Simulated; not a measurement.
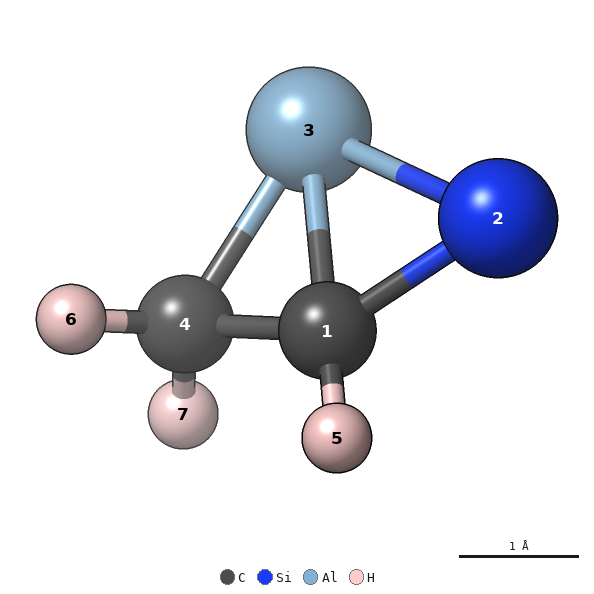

Orthographic view. Distant atoms are faded towards the background colour. The geometry was computed by an optimisation with PBE0-D4/def2-TZVP. No frequency run is at hand to confirm it as a minimum.

Write a Z-matrix (Å, degrees) in the order of the atom numbers, with these reference atoms: 2 to 1; 3 to 1, 2; 4 to 1, 2, 3; 5 to 1, 4, 3; 6 to 4, 1, 5; 7 to 4, 6, 1.

```
C  
Si   1   1.787
Al   1   2.061   2    76.8
C    1   1.507   2   141.3   3     0.0
H    1   1.101   4   115.3   3   180.0
H    4   1.091   1   114.8   5    64.8
H    4   1.091   6   110.5   1   131.7
```

Cost: the PBE0-D4/def2-TZVP run behind this (7 atoms in its input) took 27 s of wall time on 2 threads of Arm Neoverse V1. The host was shared, so the time is rough. The program was a development build.
